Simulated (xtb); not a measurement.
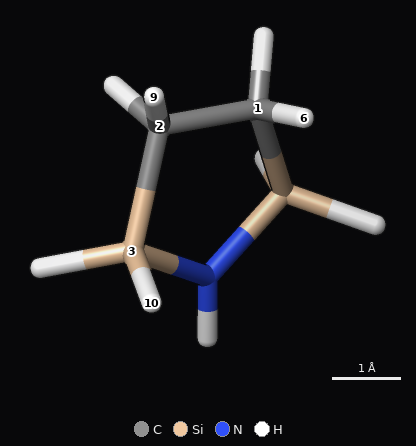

*The starting structure (stick view, seen at a tilt; atoms are numbered from 1 in the order of the input).*

Bond lengths as drawn: C–C 1.58 Å, C–H 1.10 Å, C–Si 1.92 Å, H–N 1.01 Å, H–Si 1.45 Å and N–Si 1.76 Å.

# C$_{2}$H$_{9}$NSi$_{2}$: molecular dynamics (part 1 of 2)

System: C$_{2}$H$_{9}$NSi$_{2}$, SMILES C1C[SiH2]N[SiH2]1.
Method: GFN1-xTB (xtb 6.7.1).

The starting geometry was optimised with GFN1-xTB.

## Input file (mol.coord)
```
$coord
     -1.275640723167      2.244956841533      0.269267075498  c
     -0.628825265230      0.368213135383      2.491792867932  c
      1.891124521958     -1.978033026430      1.371563221253  si
      1.301851224516     -1.786679359050     -1.887590734105  n
     -0.841060406287      0.537381418060     -2.893850998207  si
      0.047564406557      3.846367451325      0.409711521080  h
     -3.138551634085      3.081406316076      0.636308580684  h
     -2.384456424053     -0.639917957582      2.978189475149  h
     -0.187517523347      1.482244480373      4.185592187956  h
      4.456541119705     -1.201128822073      1.969434772562  h
      1.503787358193     -4.526196424659      2.308640611933  h
      2.158709741205     -2.962807104495     -3.130010072001  h
      0.249141492271      2.121765595469     -4.848980544006  h
     -3.152630093713     -0.587553646669     -3.860049068467  h
$end
```

## File .CHRG
```
0
```

## File .UHF
```
0
```

## File xcontrol
```
$md
   temp=300
   time=0.2
   step=0.25
   dump=20
   hmass=1
   shake=0
   nvt=false
$end
```

Run as:
```bash
xtb mol.coord -I xcontrol --gfn 1 --md | tee out.txt
```

## Log
```
* xtb version 6.7.1
   ID    Z sym.   atoms
    1    6 c      1, 2
    2   14 si     3, 5
    3    7 n      4
    4    1 h      6-14

           -------------------------------------------------
          |                Calculation Setup                |
           -------------------------------------------------

          program call               : xtb mol.coord -I xcontrol --gfn 1 --md
          coordinate file            : mol.coord
          omp threads                :                     1

molecular fragmentation (1/2 indicates fragments):
11111111112112
# atoms in fragment 1/2:    12     2
 fragment masses (1/2) :      101.25        2.02
CMA distance (Bohr)    :   2.559
constraining FC (au)   :  0.0500

           -------------------------------------------------
          |                 G F N 1 - x T B                 |
           -------------------------------------------------

      * Hamiltonian:
        H0-scaling (s, p, d)           1.850000    2.250000    2.000000
        zeta-weighting                 0.000000
      * Dispersion:
        s8                             2.400000
        a1                             0.630000
        a2                             5.000000
        s9                             0.000000
      * Repulsion:
        kExp                           1.500000
        rExp                           1.000000
      * Coulomb:
        alpha                          2.000000
        third order                    atomic
        anisotropic                    false
      * Halogen bond correction:
        rad-scale                      1.300000
        damping                        0.440000

          ...................................................
          :                      SETUP                      :
          :.................................................:
          :  # basis functions                  50          :
          :  # atomic orbitals                  48          :
          :  # shells                           30          :
          :  # electrons                        30          :
          :  # halogen bonds                     0          :
          :  max. iterations                   250          :
          :  Hamiltonian                  GFN1-xTB          :
          :  restarted?                      false          :
          :  GBSA solvation                  false          :
          :  PC potential                    false          :
          :  electronic temp.          300.0000000     K    :
          :  accuracy                    1.0000000          :
          :  -> integral cutoff          0.2500000E+02      :
          :  -> integral neglect         0.1000000E-07      :
          :  -> SCF convergence          0.1000000E-05 Eh   :
          :  -> wf. convergence          0.2000000E-04 e    :
          :  Broyden damping             0.4000000          :
          :  net charge                          0          :
          :  unpaired electrons                  0          :
          ...................................................

 iter      E             dE          RMSdq      gap      omega  full diag
   1    -16.1936981 -0.161937E+02  0.730E+00    5.76       0.0  T
   2    -16.2172857 -0.235876E-01  0.441E+00    6.04       1.0  T
   3    -16.2167326  0.553131E-03  0.465E-01    5.90       1.0  T
   4    -16.2185509 -0.181830E-02  0.126E-01    6.03       1.0  T
   5    -16.2186939 -0.143075E-03  0.285E-02    6.00       1.0  T
   6    -16.2186949 -0.937004E-06  0.880E-03    6.00       3.0  T
   7    -16.2186952 -0.285154E-06  0.916E-04    6.00      29.2  T
   8    -16.2186952 -0.216261E-08  0.532E-04    6.00      50.3  T
   9    -16.2186952 -0.338729E-08  0.844E-05    6.00     316.5  T
  10    -16.2186952 -0.922888E-10  0.427E-06    6.00    6264.1  T

   *** convergence criteria satisfied after 10 iterations ***

         #    Occupation            Energy/Eh            Energy/eV
      -------------------------------------------------------------
         1        2.0000           -0.7272060             -19.7883
       ...           ...                  ...                  ...
         9        2.0000           -0.4732327             -12.8773
        10        2.0000           -0.4657577             -12.6739
        11        2.0000           -0.4524680             -12.3123
        12        2.0000           -0.4520804             -12.3017
        13        2.0000           -0.4351438             -11.8409
        14        2.0000           -0.4169334             -11.3453
        15        2.0000           -0.4097836             -11.1508 (HOMO)
        16                         -0.1892518              -5.1498 (LUMO)
        17                         -0.1886111              -5.1324
        18                         -0.1587346              -4.3194
        19                         -0.1501103              -4.0847
        20                         -0.1310649              -3.5665
       ...                                ...                  ...
        48                          1.8060833              49.1460
      -------------------------------------------------------------
                  HL-Gap            0.2205319 Eh            6.0010 eV
             Fermi-level           -0.2995177 Eh           -8.1503 eV

 SCC (total)                   0 d,  0 h,  0 min,  0.034 sec
 SCC setup                      ...        0 min,  0.000 sec (  0.876%)
 Dispersion                     ...        0 min,  0.000 sec (  0.311%)
 classical contributions        ...        0 min,  0.000 sec (  0.278%)
 integral evaluation            ...        0 min,  0.008 sec ( 23.735%)
 iterations                     ...        0 min,  0.009 sec ( 25.921%)
 molecular gradient             ...        0 min,  0.016 sec ( 47.435%)
 printout                       ...        0 min,  0.000 sec (  1.107%)

         :::::::::::::::::::::::::::::::::::::::::::::::::::::
         ::                     SUMMARY                     ::
         :::::::::::::::::::::::::::::::::::::::::::::::::::::
         :: total energy             -16.052263043432 Eh    ::
         :: gradient norm              0.000023257842 Eh/a0 ::
         :: HOMO-LUMO gap              6.000977823959 eV    ::
         ::.................................................::
         :: SCC energy               -16.218695160084 Eh    ::
         :: -> electrostatic           0.020803421551 Eh    ::
         :: repulsion energy           0.172208951055 Eh    ::
         :: dispersion energy         -0.005776834404 Eh    ::
         :: halogen bond corr.         0.000000000000 Eh    ::
         :: add. restraining           0.000000000000 Eh    ::
         :: total charge              -0.000000000000 e     ::
         :::::::::::::::::::::::::::::::::::::::::::::::::::::

           -------------------------------------------------
          |                Property Printout                |
           -------------------------------------------------

    * Orbital Energies and Occupations

         #    Occupation            Energy/Eh            Energy/eV
      -------------------------------------------------------------
         1        2.0000           -0.7272060             -19.7883
       ...           ...                  ...                  ...
         3        2.0000           -0.6123650             -16.6633
         4        2.0000           -0.5819305             -15.8351
         5        2.0000           -0.5650511             -15.3758
         6        2.0000           -0.5209081             -14.1746
         7        2.0000           -0.5158753             -14.0377
         8        2.0000           -0.4858982             -13.2220
         9        2.0000           -0.4732327             -12.8773
        10        2.0000           -0.4657577             -12.6739
        11        2.0000           -0.4524680             -12.3123
        12        2.0000           -0.4520804             -12.3017
        13        2.0000           -0.4351438             -11.8409
        14        2.0000           -0.4169334             -11.3453
        15        2.0000           -0.4097836             -11.1508 (HOMO)
        16                         -0.1892518              -5.1498 (LUMO)
        17                         -0.1886111              -5.1324
        18                         -0.1587346              -4.3194
        19                         -0.1501103              -4.0847
        20                         -0.1310649              -3.5665
        21                         -0.0979760              -2.6661
        22                         -0.0828549              -2.2546
        23                         -0.0714961              -1.9455
        24                         -0.0699981              -1.9047
        25                         -0.0564318              -1.5356
        26                         -0.0563342              -1.5329
       ...                                ...                  ...
        48                          1.8060833              49.1460
      -------------------------------------------------------------
                  HL-Gap            0.2205319 Eh            6.0010 eV
             Fermi-level           -0.2995177 Eh           -8.1503 eV

  Mulliken/CM5 charges         n(s)   n(p)   n(d)
     1c    -0.12808 -0.19166   1.029  3.099  0.000
     2c    -0.12808 -0.19166   1.029  3.099  0.000
     3si    0.31288  0.12046   1.221  1.772  0.694
     4n    -0.43605 -0.70829   1.450  3.986  0.000
     5si    0.31288  0.12046   1.221  1.772  0.694
     6h     0.03757  0.09501   0.962  0.000  0.000
     7h     0.02849  0.08396   0.972  0.000  0.000
     8h     0.03757  0.09501   0.962  0.000  0.000
     9h     0.02849  0.08396   0.972  0.000  0.000
    10h    -0.07127  0.01880   1.071  0.000  0.000
    11h    -0.07138  0.01904   1.071  0.000  0.000
    12h     0.21964  0.41707   0.780  0.000  0.000
    13h    -0.07138  0.01904   1.071  0.000  0.000
    14h    -0.07127  0.01880   1.071  0.000  0.000

Wiberg/Mayer (AO) data.
largest (>0.10) Wiberg bond orders for each atom

 ---------------------------------------------------------------------------
     #   Z sym  total        # sym  WBO       # sym  WBO       # sym  WBO
```

Timing: the xtb run behind this (14 atoms in its input) took 15 s of wall time on one thread of Intel Xeon at 2.7 GHz. The host was shared, so the time is rough.
